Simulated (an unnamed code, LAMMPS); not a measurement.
# Amorphous polyethylene with carbon dioxide (capped chains of 6 units), from a frame at 500 K (141 atoms): geometry optimisation, part 2 of 3

How does amorphous polyethylene with carbon dioxide (capped chains of 6 units), from a frame at 500 K (141 atoms) relax, and what do bonds, charges and levels look like afterwards?

unnamed code; Kohn-Sham DFT, revPBE+D4, PAW (set soft_2), plane waves.

The cell: 45 C, 90 H and 6 O. The network of contacts between molecules at the start is that of the classical potential that made the cell. The density was typed from a rule of thumb and may lie off the real one at this temperature. The Brillouin zone is sampled at Γ only, in a cell whose shortest periodic width is 11 Å.

So far. Step 3 (Single point at the start): Neighbours are counted within 1.34 Å (H-C), 1.85 Å (C-C), 1.73 Å (C-O).

**4. Relaxation**

With the cell held, the atoms are moved downhill towards a nearby minimum.

input.yaml reads:

```yaml
crystal:
  lattice:
    - [11.47591, 0.0, 0.0]
    - [0.0, 11.47591, 0.0]
    - [0.0, 0.0, 11.47591]
  atoms:
    [... the 141 atom lines of step 3 ...]
kpoints:
  mp_grid: { grid: [1, 1, 1] }
hamiltonian:
  xc: revpbe
  dispersion: d4
scf:
  occupations: { method: fermi_dirac, width: 0.025 }
output:
  forces: true
relax:
  f_tol: 0.05
  max_steps: 200
```

On the command line:

```sh
> dft run input.yaml --threads 4 --pin off --max-ram 8192MiB --backend cpu --events-out ev --progress --plain --runs-dir out
```

Numbers of over 12 decimals in the logs are rounded to 6 here.

The program printed:

```text
[...]
Crystal: 141 atoms, lattice volume = 1511.337 Å³
Basis set: ecut = 420 eV, 29423 PW (Γ), exchange–correlation on 160×160×160 points (8 copies of the dense FFT grid, shifted against one another)
Bands: 294, of which v1, the nominal top of the filled ones, is band 153 counted from 1 (152 counted from 0)
Symmetry: 1 space group operations
[...]
k-points: 1
[...]
SCF iter   1: F=—  HF=-16202.344146 eV  |F-HF|=—  |Δ(HF+E_count)|=         —  Δρ=7.93e-3  dr2=1.87e0  ethr=1.77e-3  ⟨swp⟩=6.0  Hψ=1393  notcnv=0  defer=36
[...]
SCF iter   9: F=-16201.536445 eV  HF=-16201.536448 eV  |F-HF|=2.81e-6  |Δ(HF+E_count)|=   3.32e-6  Δρ=2.69e-5  dr2=1.12e-5  ethr=2.04e-8  ⟨swp⟩=4.0  Hψ=605  notcnv=0
SCF 1 converged in 9 iterations: F = -16201.536445 eV  dr2 = 1.12e-5
[...]
relax step   1: F+E_penalty+E_count = -16201.53644523 eV  Δ(F+E_penalty+E_count) = +0.000e0 eV  max|allowed force component| = 1.080e1 eV/Å  Δτ_max = 0.0000 Å  (9 SCF iters, dr2 threshold 6.25e-5 eV, accepted)
[...]
relax step   2: F+E_penalty+E_count = -16216.54655045 eV  Δ(F+E_penalty+E_count) = -1.501e1 eV  max|allowed force component| = 5.625e0 eV/Å  Δτ_max = 0.1905 Å  (7 SCF iters, dr2 threshold 1.00e-4 eV, accepted)
[...]
relax step   3: F+E_penalty+E_count = -16217.65976086 eV  Δ(F+E_penalty+E_count) = -1.113e0 eV  max|allowed force component| = 8.583e0 eV/Å  Δτ_max = 0.1946 Å  (7 SCF iters, dr2 threshold 1.00e-4 eV, accepted)
relax step   4: F+E_penalty+E_count = -16219.26543014 eV  Δ(F+E_penalty+E_count) = -1.606e0 eV  max|allowed force component| = 5.533e-1 eV/Å  Δτ_max = 0.1933 Å  (7 SCF iters, dr2 threshold 1.00e-4 eV, accepted)
relax step   5: F+E_penalty+E_count = -16219.50844017 eV  Δ(F+E_penalty+E_count) = -2.430e-1 eV  max|allowed force component| = 5.761e-1 eV/Å  Δτ_max = 0.1944 Å  (8 SCF iters, dr2 threshold 1.91e-5 eV, accepted)
relax step   6: F+E_penalty+E_count = -16219.64000121 eV  Δ(F+E_penalty+E_count) = -1.316e-1 eV  max|allowed force component| = 3.083e-1 eV/Å  Δτ_max = 0.1960 Å  (7 SCF iters, dr2 threshold 2.07e-5 eV, accepted)
relax step   7: F+E_penalty+E_count = -16219.74668389 eV  Δ(F+E_penalty+E_count) = -1.067e-1 eV  max|allowed force component| = 2.484e-1 eV/Å  Δτ_max = 0.1928 Å  (7 SCF iters, dr2 threshold 2.72e-5 eV, accepted)
relax step   8: F+E_penalty+E_count = -16219.81938139 eV  Δ(F+E_penalty+E_count) = -7.270e-2 eV  max|allowed force component| = 2.302e-1 eV/Å  Δτ_max = 0.1931 Å  (7 SCF iters, dr2 threshold 1.77e-5 eV, accepted)
relax step   9: F+E_penalty+E_count = -16219.87320369 eV  Δ(F+E_penalty+E_count) = -5.382e-2 eV  max|allowed force component| = 2.701e-1 eV/Å  Δτ_max = 0.1949 Å  (6 SCF iters, dr2 threshold 3.44e-5 eV, accepted)
relax step  10: F+E_penalty+E_count = -16219.91623818 eV  Δ(F+E_penalty+E_count) = -4.303e-2 eV  max|allowed force component| = 2.613e-1 eV/Å  Δτ_max = 0.1949 Å  (6 SCF iters, dr2 threshold 6.27e-5 eV, accepted)
relax step  11: F+E_penalty+E_count = -16219.94416137 eV  Δ(F+E_penalty+E_count) = -2.792e-2 eV  max|allowed force component| = 3.974e-1 eV/Å  Δτ_max = 0.1949 Å  (7 SCF iters, dr2 threshold 6.39e-5 eV, accepted)
relax step  12: F+E_penalty+E_count = -16219.96381147 eV  Δ(F+E_penalty+E_count) = -1.965e-2 eV  max|allowed force component| = 2.925e-1 eV/Å  Δτ_max = 0.1203 Å  (6 SCF iters, dr2 threshold 1.00e-4 eV, accepted)
relax step  13: F+E_penalty+E_count = -16219.98207387 eV  Δ(F+E_penalty+E_count) = -1.826e-2 eV  max|allowed force component| = 4.213e-1 eV/Å  Δτ_max = 0.1216 Å  (6 SCF iters, dr2 threshold 4.64e-5 eV, accepted)
relax step  14: F+E_penalty+E_count = -16219.99644876 eV  Δ(F+E_penalty+E_count) = -1.437e-2 eV  max|allowed force component| = 4.199e-1 eV/Å  Δτ_max = 0.0958 Å  (6 SCF iters, dr2 threshold 9.62e-5 eV, accepted)
relax step  15: F+E_penalty+E_count = -16220.01273743 eV  Δ(F+E_penalty+E_count) = -1.629e-2 eV  max|allowed force component| = 3.593e-1 eV/Å  Δτ_max = 0.1112 Å  (6 SCF iters, dr2 threshold 1.00e-4 eV, accepted)
relax step  16: F+E_penalty+E_count = -16220.02728067 eV  Δ(F+E_penalty+E_count) = -1.454e-2 eV  max|allowed force component| = 4.610e-1 eV/Å  Δτ_max = 0.1442 Å  (6 SCF iters, dr2 threshold 9.45e-5 eV, accepted)
relax step  17: F+E_penalty+E_count = -16220.03794079 eV  Δ(F+E_penalty+E_count) = -1.066e-2 eV  max|allowed force component| = 5.660e-1 eV/Å  Δτ_max = 0.1169 Å  (6 SCF iters, dr2 threshold 1.00e-4 eV, accepted)
relax step  18: F+E_penalty+E_count = -16220.04955468 eV  Δ(F+E_penalty+E_count) = -1.161e-2 eV  max|allowed force component| = 4.258e-1 eV/Å  Δτ_max = 0.1088 Å  (6 SCF iters, dr2 threshold 1.00e-4 eV, accepted)
relax step  19: F+E_penalty+E_count = -16220.07100588 eV  Δ(F+E_penalty+E_count) = -2.145e-2 eV  max|allowed force component| = 2.419e-1 eV/Å  Δτ_max = 0.1755 Å  (6 SCF iters, dr2 threshold 1.00e-4 eV, accepted)
relax step  20: F+E_penalty+E_count = -16220.07521552 eV  Δ(F+E_penalty+E_count) = -4.210e-3 eV  max|allowed force component| = 6.197e-1 eV/Å  Δτ_max = 0.1704 Å  (8 SCF iters, dr2 threshold 1.89e-5 eV, accepted)
[...]
relax step  27: F+E_penalty+E_count = -16220.13710852 eV  Δ(F+E_penalty+E_count) = -7.698e-3 eV  max|allowed force component| = 1.494e-1 eV/Å  Δτ_max = 0.0954 Å  (7 SCF iters, dr2 threshold 1.47e-5 eV, accepted)
relax step  28: F+E_penalty+E_count = -16220.14253823 eV  Δ(F+E_penalty+E_count) = -5.430e-3 eV  max|allowed force component| = 4.386e-1 eV/Å  Δτ_max = 0.1457 Å  (7 SCF iters, dr2 threshold 9.60e-6 eV, accepted)
[...]
relax step  31: F+E_penalty+E_count = -16219.98271254 eV  Δ(F+E_penalty+E_count) = +1.668e-1 eV  max|allowed force component| = 1.138e0 eV/Å  Δτ_max = 0.2000 Å  (7 SCF iters, dr2 threshold 1.54e-5 eV, rejected (line search))
relax step  32: F+E_penalty+E_count = -16220.15311535 eV  Δ(F+E_penalty+E_count) = -3.589e-3 eV  max|allowed force component| = 8.354e-3 eV/Å  Δτ_max = 0.0613 Å  (9 SCF iters, accepted)
relax step  33: F+E_penalty+E_count = -16220.15693659 eV  Δ(F+E_penalty+E_count) = -3.821e-3 eV  max|allowed force component| = 8.910e-2 eV/Å  Δτ_max = 0.0979 Å  (9 SCF iters, accepted)
relax step  34: F+E_penalty+E_count = -16220.15973409 eV  Δ(F+E_penalty+E_count) = -2.798e-3 eV  max|allowed force component| = 4.035e-1 eV/Å  Δτ_max = 0.1464 Å  (9 SCF iters, accepted)
[...]
relax step  37: F+E_penalty+E_count = -16220.16073016 eV  Δ(F+E_penalty+E_count) = +5.605e-3 eV  max|allowed force component| = 9.641e-1 eV/Å  Δτ_max = 0.1966 Å  (9 SCF iters, rejected (line search))
relax step  38: F+E_penalty+E_count = -16220.16741544 eV  Δ(F+E_penalty+E_count) = -1.080e-3 eV  max|allowed force component| = 9.791e-2 eV/Å  Δτ_max = 0.0677 Å  (9 SCF iters, accepted)
relax step  39: F+E_penalty+E_count = -16220.16967006 eV  Δ(F+E_penalty+E_count) = -2.255e-3 eV  max|allowed force component| = 2.522e-1 eV/Å  Δτ_max = 0.0954 Å  (9 SCF iters, accepted)
[...]
relax step  43: F+E_penalty+E_count = -16220.17808419 eV  Δ(F+E_penalty+E_count) = -3.545e-3 eV  max|allowed force component| = 4.019e-2 eV/Å  Δτ_max = 0.0973 Å  (9 SCF iters, accepted)
relax step  44: F+E_penalty+E_count = -16220.18176312 eV  Δ(F+E_penalty+E_count) = -3.679e-3 eV  max|allowed force component| = 4.128e-1 eV/Å  Δτ_max = 0.1984 Å  (9 SCF iters, accepted)
[...]
relax step  50: F+E_penalty+E_count = -16220.20101479 eV  Δ(F+E_penalty+E_count) = -3.986e-3 eV  max|allowed force component| = 3.307e-1 eV/Å  Δτ_max = 0.1355 Å  (6 SCF iters, dr2 threshold 1.00e-4 eV, accepted)
relax step  51: F+E_penalty+E_count = -16220.20492265 eV  Δ(F+E_penalty+E_count) = -3.908e-3 eV  max|allowed force component| = 2.612e-1 eV/Å  Δτ_max = 0.1907 Å  (6 SCF iters, dr2 threshold 7.61e-5 eV, accepted)
relax step  52: F+E_penalty+E_count = -16220.20684824 eV  Δ(F+E_penalty+E_count) = -1.926e-3 eV  max|allowed force component| = 1.832e-1 eV/Å  Δτ_max = 0.0426 Å  (5 SCF iters, dr2 threshold 4.26e-5 eV, accepted)
relax step  53: F+E_penalty+E_count = -16220.20970232 eV  Δ(F+E_penalty+E_count) = -2.854e-3 eV  max|allowed force component| = 1.945e-1 eV/Å  Δτ_max = 0.0692 Å  (6 SCF iters, dr2 threshold 1.65e-5 eV, accepted)
relax step  54: F+E_penalty+E_count = -16220.21165119 eV  Δ(F+E_penalty+E_count) = -1.949e-3 eV  max|allowed force component| = 3.268e-1 eV/Å  Δτ_max = 0.1043 Å  (7 SCF iters, dr2 threshold 1.86e-5 eV, accepted)
relax step  55: F+E_penalty+E_count = -16220.21317834 eV  Δ(F+E_penalty+E_count) = -1.527e-3 eV  max|allowed force component| = 2.292e-1 eV/Å  Δτ_max = 0.0209 Å  (5 SCF iters, dr2 threshold 1.00e-4 eV, accepted)
relax step  56: F+E_penalty+E_count = -16220.21521583 eV  Δ(F+E_penalty+E_count) = -2.037e-3 eV  max|allowed force component| = 8.811e-2 eV/Å  Δτ_max = 0.0512 Å  (6 SCF iters, dr2 threshold 2.58e-5 eV, accepted)
relax step  57: F+E_penalty+E_count = -16220.21690408 eV  Δ(F+E_penalty+E_count) = -1.688e-3 eV  max|allowed force component| = 5.457e-2 eV/Å  Δτ_max = 0.0885 Å  (9 SCF iters, accepted)
relax step  58: F+E_penalty+E_count = -16220.21769313 eV  Δ(F+E_penalty+E_count) = -7.891e-4 eV  max|allowed force component| = 1.115e-1 eV/Å  Δτ_max = 0.1130 Å  (9 SCF iters, accepted)
relax step  59: F+E_penalty+E_count = -16220.21822061 eV  Δ(F+E_penalty+E_count) = -5.275e-4 eV  max|allowed force component| = 6.185e-2 eV/Å  Δτ_max = 0.0282 Å  (6 SCF iters, dr2 threshold 4.77e-6 eV, accepted)
[...]
relax step  60: F+E_penalty+E_count = -16220.21872190 eV  Δ(F+E_penalty+E_count) = -5.013e-4 eV  max|allowed force component| = 6.295e-3 eV/Å  Δτ_max = 0.0273 Å  (8 SCF iters, accepted)
SCF converged after 8 iterations
Free energy (F): -16220.218722 eV
[...]
Internal energy: -16220.218722 eV  (E = F + TS)
E sigma→0 (E₀):  -16220.218722 eV
Fermi energy:    0.247237 eV
[...]
--- Forces (eV/Å), atoms counted from 1 ---
  atom   1  C     -0.00310075    -0.00112082    -0.00299835
  atom   2  C      0.00415452     0.00256064     0.00168151
  atom   3  C     -0.00250564    -0.00190477    -0.00120023
  atom   4  C     -0.00101012    -0.00124992     0.00215272
  atom   5  C      0.00312044     0.00110913    -0.00086443
  atom   6  C     -0.00188384    -0.00023532     0.00058667
  atom   7  C      0.00171276     0.00069238     0.00020491
  atom   8  C      0.00017832    -0.00005920     0.00000530
  atom   9  C     -0.00147136     0.00008243     0.00081687
  atom  10  C      0.00080366    -0.00056383    -0.00128997
  atom  11  C     -0.00083380     0.00075720     0.00229872
  atom  12  C     -0.00061376    -0.00136112    -0.00098929
  atom  13  C     -0.00255172     0.00162680     0.00122891
  atom  14  C      0.00242303    -0.00260905    -0.00356623
[...]
atom 140  C     -0.00240475    -0.00291905     0.00432969
  atom 141  O      0.00329303     0.00020403    -0.00356278
  max |Σ_I F_I| component: 1.08e-4 eV/Å
--- Relaxed structure (60 steps of the walk, 57 accepted, 0 SCFs on fresh bases) ---
  F+E_penalty+E_count = -16220.21872190 eV   max|allowed force component| = 6.295e-3 eV/Å
  atoms:
    - { symbol: C, position: [0.692214, 0.597068, 0.842180] }
    - { symbol: C, position: [0.596672, 0.588768, 0.749463] }
    - { symbol: C, position: [0.576053, 0.705323, 0.687462] }
    - { symbol: C, position: [0.480139, 0.701862, 0.594140] }
[...]
- { symbol: O, position: [-0.015674, 0.389050, 0.711385] }
```

Run time: 9 min. Hardware: 4 threads of Arm Neoverse V2, shared host; peak memory 1.6 GiB.

Step by step (22 of 60):

```
step  energy less that of the first step (eV)  largest force component (eV/Å)
   1                                   0.0000                         10.8005
   4                                 -17.7290                          0.5533
   7                                 -18.2102                          0.2484
   9                                 -18.3368                          0.2701
  12                                 -18.4274                          0.2925
  15                                 -18.4763                          0.3593
  18                                 -18.5131                          0.4258
  21                                 -18.5592                          0.2327
  23                                 -18.5688                          0.0233
  26                                 -18.5930                          0.1848
  29                                 -18.6088                          0.4673
  32                                 -18.6167                          0.0084
  35                                 -18.6259                          0.2775
  38                                 -18.6310                          0.0979
  40                                 -18.6339                          0.5078
  43                                 -18.6416                          0.0402
  46                                 -18.6516                          0.4711
  49                                 -18.6606                          0.3966
  52                                 -18.6704                          0.1832
  54                                 -18.6752                          0.3268
  57                                 -18.6805                          0.0546
  60                                 -18.6823                          0.0063
```

Relaxation steps 25, 31, 37 were tried and not accepted.

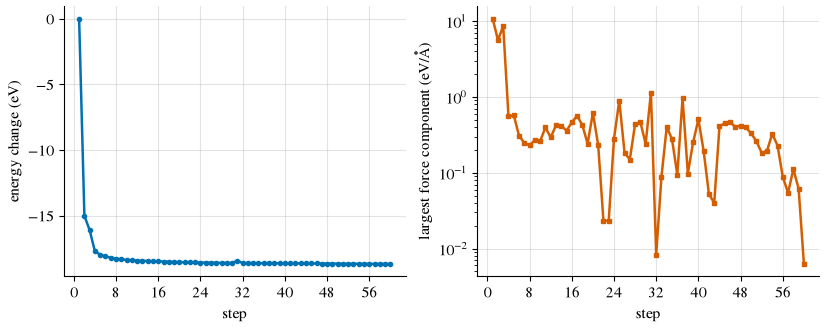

Energy and largest force along the relaxation.

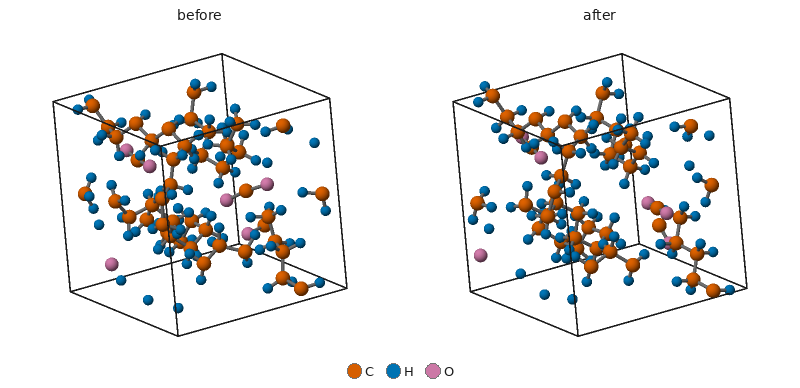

Before and after, at one scale. Bonds to atoms that aren't drawn are left out.

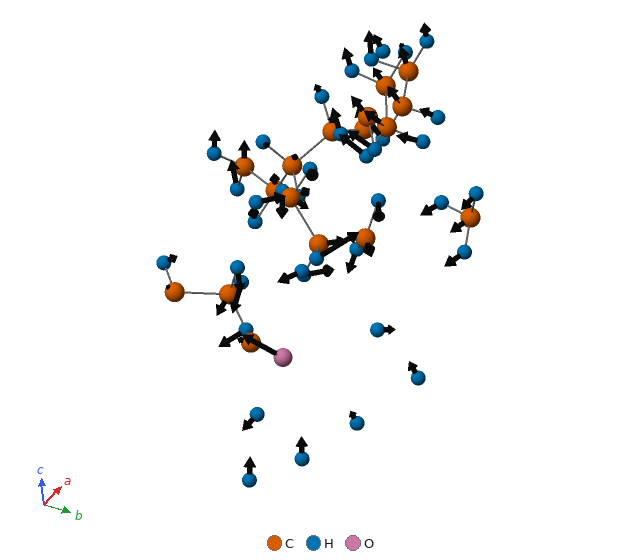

Displacements in the relaxation, scaled; the longest in the cell stands for 2.39 Å. Drawn is a slice 4 Å thick, seen at a slant to the ac plane. Bonds to atoms that aren't drawn are left out.

The atoms that moved most (Å):

```
atom      dx      dy      dz  length
H107   1.257   1.641   1.201   2.391
 H44  -1.188   1.602  -1.045   2.252
O135  -0.385  -1.777   0.899   2.028
 H42   0.654   1.887   0.319   2.023
 H17   1.165  -1.462  -0.501   1.935
H106   1.719   0.445  -0.717   1.915
H110  -1.743   0.782   0.060   1.912
H111  -0.728   1.577   0.658   1.857
```

The relaxation changed the energy by -132 meV/atom, and atoms moved by 1.1 Å r.m.s., 2.4 Å at most.

**5. Structure statistics after relaxation**

Bonds before and after, by the cutoffs listed below:

```
pair  bonds before  bonds after  mean before (Å)  mean after (Å)  spread before (Å)  spread after (Å)
 H-C            90           90            1.098           1.101              0.038             0.002
 C-C            39           39            1.520           1.534              0.036             0.003
 C-O             6            6            1.398           1.173              0.033             0.001
```

Density 0.799 g/cm³, 10.72 Å³ an atom.

g(r), total and by pair (bins of 0.2 Å):

```
r (Å)  total   H-H   H-C   H-O   C-C   C-O    O-O
 1.00   1.21  0.00  2.96  0.00  0.00  0.00   0.00
 1.20   3.46  0.00  7.85  0.00  0.00  9.70   0.00
 1.40   0.00  0.00  0.00  0.00  0.00  0.00   0.00
 1.60   1.01  0.00  0.00  0.00  9.95  0.00   0.00
 1.80   1.03  2.54  0.00  0.00  0.00  0.00   0.00
 2.00   0.00  0.00  0.00  0.00  0.00  0.00   0.00
 2.20   2.18  0.26  5.10  0.00  0.00  0.00   0.00
 2.40   0.64  1.50  0.00  0.00  0.00  0.00  18.55
 2.60   1.54  2.92  0.06  0.00  3.23  0.00   0.00
 2.80   1.23  0.47  2.49  0.42  0.00  0.00   0.00
 3.00   0.97  1.96  0.30  0.84  0.06  0.00   0.00
 3.20   0.73  0.93  0.47  1.42  0.65  0.23   3.31
 3.40   0.60  0.51  0.67  1.83  0.10  0.20   2.77
 3.60   0.79  0.54  1.11  1.04  0.36  1.02   0.00
 3.80   0.86  1.14  0.66  0.85  0.28  1.86   0.00
 4.00   0.81  0.64  0.87  0.75  1.10  1.53   2.17
 4.20   0.98  0.80  1.25  0.70  0.73  1.40   0.00
 4.40   0.89  1.09  0.73  0.86  0.74  1.02   0.00
 4.60   0.99  1.03  0.78  1.43  1.51  0.85   0.00
 4.80   1.08  1.11  1.02  1.26  1.13  1.17   0.00
 5.00   0.98  0.94  1.00  1.20  1.02  0.79   0.00
 5.20   1.14  1.02  1.18  1.11  1.33  1.79   1.20
 5.40   1.03  0.96  1.05  1.15  0.92  2.13   0.00
 5.60   1.10  1.03  1.03  1.39  1.53  1.07   1.05
```

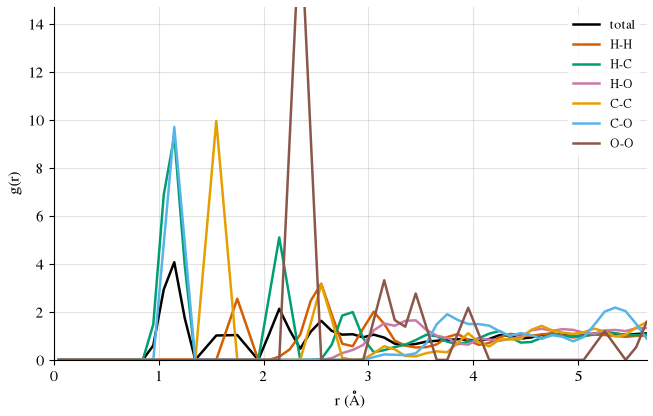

Pair distribution functions, lightly smoothed, with peaks cut at 14.

Bonds by pair of elements; cutoffs follow the first minimum of g(r), held within bounds set by covalent radii, and pairs that aren't listed don't count as bonded:

```
pair A-B  cutoff (Å)  bonds  mean length (Å)  spread (Å)  shortest (Å)  B about A  A about B
     H-C        1.34     90             1.10       0.002          1.10          1          2
     C-C        1.85     39             1.53       0.003          1.53       1.73       1.73
     C-O        1.57      6             1.17       0.001          1.17      0.133          1
```

How many atoms have how many bonded neighbours:

```
element  mean   1  2   4
      C  3.87   0  3  42
      H     1  90  0   0
      O     1   6  0   0
```

Bond angles (no mean is given where the spread exceeds 20°):

```
angle  count  mean (°)  spread (°)
C-C-H    162       109         0.8
H-C-H     54       106         0.8
C-C-C     36       114           1
O-C-O      3       180         0.1
```

Bond length by coordination (bonds to H left out):

```
element  coordination  atoms  mean bond length (Å)
      C             2      3                  1.17
      C             4     42                  1.53
```

For some of the pairs, g(r) has its first main peak near 1.8 Å (H-H), 1.1 Å (H-C), 3.3 Å (H-O), 1.5 Å (C-C) and 1.2 Å (C-O). By these cutoffs 93 % of C atoms have 4, all H atoms have 1 and all O atoms have 1 bonded neighbour. The C-C-H angle averages 109° with a spread of 0.8°.

[end of part 2 of 3]

[Logs are printed without paths, hosts, clocks, repeated set-up lines and the standing remarks that a program may print on its own settings, such as how far it seeks lower states.]

[Hosts, paths, dates, database ids (printed as entryN), source tags and the programs' standing remarks are cut or masked in the printed files.]
